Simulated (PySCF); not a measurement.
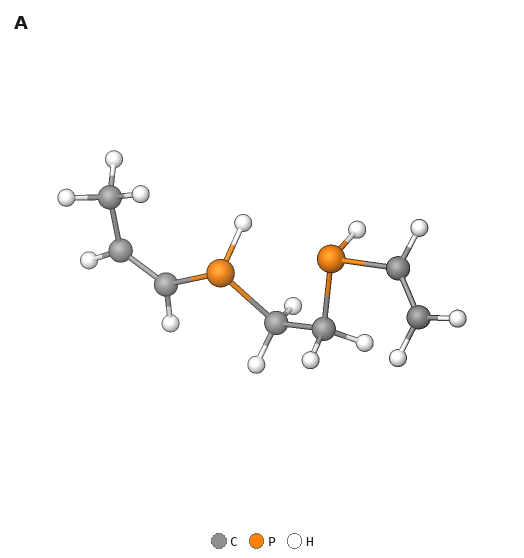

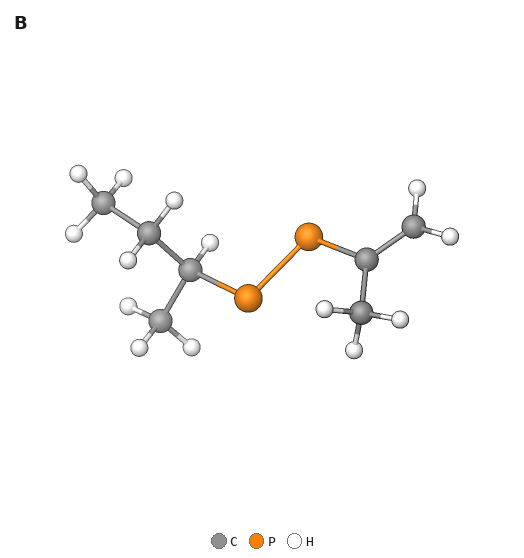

2 stationary structures of one formula. Geometries: GFN2-xTB. Electronic energies: PBE0/pcSseg-1 (PySCF 2.14.0), without zero-point energy. No frequency run is at hand to confirm each as a minimum. Each is one conformer, not always the lowest.

### How are they related?

They are constitutional isomers of C7H14P2: A `C=CPCCP/C=C\C`, B `C=C(C)/P=P/[C@@H](C)CC`.

### Which structure is the most stable?

B is lowest; A lies 30.7 kcal/mol above it.

The geometry is semi-empirical. Around P such bond lengths and angles can be off by a tenth of an ångström or more and by several degrees, and values that hang on the shape move with them.

Time and hardware: of two timed runs behind this (PBE0/pcSseg-1 NMR shielding; inputs of 23 atoms), the shorter needed 49 s of wall time and the longer 59 s, on one thread of Arm Neoverse V1. The hosts were shared with other jobs, which can slow a run.
